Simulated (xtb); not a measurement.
# [BCl2F2]− (SMILES F[B-](F)(Cl)Cl) at GFN0-xTB

What is the vertical singlet–triplet gap of [BCl2F2]− at GFN0-xTB? 

Program for the calculation: xtb 6.7.1.

5 further runs of the same task are left out: 5 set aside as unsound or not needed.

## 1. The molecule

[BCl2F2]− has 5 atoms, charge -1, and is taken as a singlet. SMILES: `F[B-](F)(Cl)Cl`. The coordinates come from a GFN2-xTB relaxation.

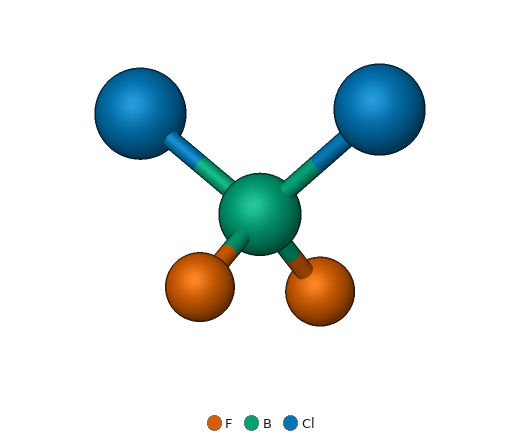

Viewed from a chosen angle; fluorine orange, boron teal, chlorine blue.

## 2. Energy and forces at GFN0-xTB

coord

```
$coord angs
     0.3117200    -0.2227900     1.3893900  F
     0.0602600    -0.0878500     0.0490000  B
     0.6287500    -1.1311300    -0.6358900  F
    -1.7862400    -0.0829200    -0.2422500  Cl
     0.7855100     1.5246900    -0.5602600  Cl
$end
```

Command:

```sh
$ xtb coord --gfn0 -c -1 --grad --parallel 1 | tee out.txt
```

Output:

```text
* xtb version 6.7.1
[...]
[WARNING] Please study the warnings concerning your input carefully
-1- prog_main_parseArguments: The use of '--gfn0' is discouraged, please use '--gfn 0' next time
########################################################################
[...]
          :  # basis functions                  32          :
[...]
          :  # electrons                        32          :
[...]
 Zeroth order Hamiltonian       ...        0 min,  0.000 sec ( 13.453%)
[...]
         ::                     SUMMARY                     ::
         :::::::::::::::::::::::::::::::::::::::::::::::::::::
         :: total energy             -19.224512817850 Eh    ::
         :: gradient norm              0.059008799080 Eh/a0 ::
         :: HOMO-LUMO gap              7.267498859738 eV    ::
         ::.................................................::
         :: H0 energy                -18.018885465583 Eh    ::
         :: repulsion energy           0.045077362425 Eh    ::
         :: electrostat energy        -1.228020120559 Eh    ::
         :: -> Gsolv                   0.000000000000 Eh    ::
         ::    -> Gsasa                0.000000000000 Eh    ::
         ::    -> Gshift               0.000000000000 Eh    ::
         :: dispersion energy         -0.001466465821 Eh    ::
         :: short-range corr.         -0.021218128312 Eh    ::
         :: add. restraining           0.000000000000 Eh    ::
         :: total charge              -1.000000000000 e     ::
         :::::::::::::::::::::::::::::::::::::::::::::::::::::
[...]
        16        2.0000           -0.4325655             -11.7707 (HOMO)
        17                         -0.1654898              -4.5032 (LUMO)
[...]
     #   Z          covCN         q      C6AA      α(0)
     1   9 F        0.736    -0.244    11.757     3.950
     2   5 B        3.067     0.128    33.005     9.351
     3   9 F        0.736    -0.244    11.757     3.950
     4  17 Cl       0.876    -0.320   107.289    15.833
     5  17 Cl       0.876    -0.320   107.287    15.833
[...]
     #   Z sym  total        # sym  WBO       # sym  WBO       # sym  WBO
 ---------------------------------------------------------------------------
     1   9 F    0.809 --     2 B    0.760
     2   5 B    2.805 --     1 F    0.760     3 F    0.759     4 Cl   0.644
                             5 Cl   0.643
     3   9 F    0.808 --     2 B    0.759
     4  17 Cl   0.705 --     2 B    0.644
     5  17 Cl   0.704 --     2 B    0.643
 ---------------------------------------------------------------------------
[...]
          | TOTAL ENERGY              -19.224512817850 Eh   |
          | GRADIENT NORM               0.059008799080 Eh/α |
          | HOMO-LUMO GAP               7.267498859738 eV   |
           -------------------------------------------------
[...]
```

Standard error:

```text
normal termination of xtb
```

Wall time 0.038 s (1 thread of Intel Xeon Platinum 8259CL at 2.50GHz (Skylake/Cascade Lake), shared host).

## 3. The triplet

struc.xyz

```xyz
5

F      0.31172    -0.22279     1.38939
B      0.06026    -0.08785     0.04900
F      0.62875    -1.13113    -0.63589
Cl    -1.78624    -0.08292    -0.24225
Cl     0.78551     1.52469    -0.56026
```

Command:

```sh
$ xtb --chrg -1 -u 2 --grad --gfn 0 -- struc.xyz | tee run.log
```

Output:

```text
* xtb version 6.7.1
[...]
          :  # basis functions                  32          :
[...]
          :  # electrons                        32          :
[...]
 Zeroth order Hamiltonian       ...        0 min,  0.000 sec ( 13.755%)
[...]
         ::                     SUMMARY                     ::
         :::::::::::::::::::::::::::::::::::::::::::::::::::::
         :: total energy             -18.957780933263 Eh    ::
         :: gradient norm              0.111036461294 Eh/a0 ::
         :: HOMO-LUMO gap              0.929518011845 eV    ::
         ::.................................................::
         :: H0 energy                -17.752153580996 Eh    ::
         :: repulsion energy           0.045077362425 Eh    ::
         :: electrostat energy        -1.228020120559 Eh    ::
         :: -> Gsolv                   0.000000000000 Eh    ::
         ::    -> Gsasa                0.000000000000 Eh    ::
         ::    -> Gshift               0.000000000000 Eh    ::
         :: dispersion energy         -0.001466465821 Eh    ::
         :: short-range corr.         -0.021218128312 Eh    ::
         :: add. restraining           0.000000000000 Eh    ::
         :: total charge              -1.000000000000 e     ::
         :::::::::::::::::::::::::::::::::::::::::::::::::::::
[...]
        17        1.0000           -0.1654898              -4.5032 (HOMO)
        18                         -0.1313307              -3.5737 (LUMO)
[...]
     #   Z          covCN         q      C6AA      α(0)
     1   9 F        0.736    -0.244    11.757     3.950
     2   5 B        3.067     0.128    33.005     9.351
     3   9 F        0.736    -0.244    11.757     3.950
     4  17 Cl       0.876    -0.320   107.289    15.833
     5  17 Cl       0.876    -0.320   107.287    15.833
[...]
     #   Z sym  total        # sym  WBO       # sym  WBO       # sym  WBO
 ---------------------------------------------------------------------------
     1   9 F    1.056 --     2 B    0.764     3 F    0.150
     2   5 B    2.897 --     1 F    0.764     3 F    0.762     4 Cl   0.686
                             5 Cl   0.685
     3   9 F    1.053 --     2 B    0.762     1 F    0.150
     4  17 Cl   1.030 --     2 B    0.686     5 Cl   0.203
     5  17 Cl   1.029 --     2 B    0.685     4 Cl   0.203
 ---------------------------------------------------------------------------
[...]
          | TOTAL ENERGY              -18.957780933263 Eh   |
          | GRADIENT NORM               0.111036461294 Eh/α |
          | HOMO-LUMO GAP               0.929518011845 eV   |
           -------------------------------------------------
[...]
```

Standard error:

```text
normal termination of xtb
```

It took 0.038 s on 1 thread of Intel Xeon Platinum 8259CL at 2.50GHz (Skylake/Cascade Lake), shared host.

## 4. Summary of results

Level: GFN0-xTB.

```
                                        quantity         value
                           singlet: total energy  -19.22451 Eh
                            singlet: HOMO energy     -11.77 eV
                            singlet: LUMO energy      -4.50 eV
                          singlet: HOMO–LUMO gap       7.27 eV
                      singlet: dispersion energy  -3.85 kJ/mol
               singlet: largest force on an atom    1.672 eV/Å
         singlet: mean polarisability (D4 model)    48.9 bohr³
                           triplet: total energy  -18.95778 Eh
            triplet: HOMO energy (partly filled)      -4.50 eV
                            triplet: LUMO energy      -3.57 eV
                      triplet: dispersion energy  -3.85 kJ/mol
               triplet: largest force on an atom    3.354 eV/Å
         triplet: mean polarisability (D4 model)    48.9 bohr³
vertical energy of the triplet above the singlet      7.258 eV
```

What this shows: The method runs without spin polarisation, so open shells lack the exchange term that lowers high spin: such gaps come out too high and can have the wrong sign. The largest force (singlet) is 1.67 eV/Å: the shape isn't a stationary point for this species at this level. At this shape the triplet lies 7.26 eV (167 kcal/mol) above the singlet. For an anion a state so high probably lies above electron detachment.
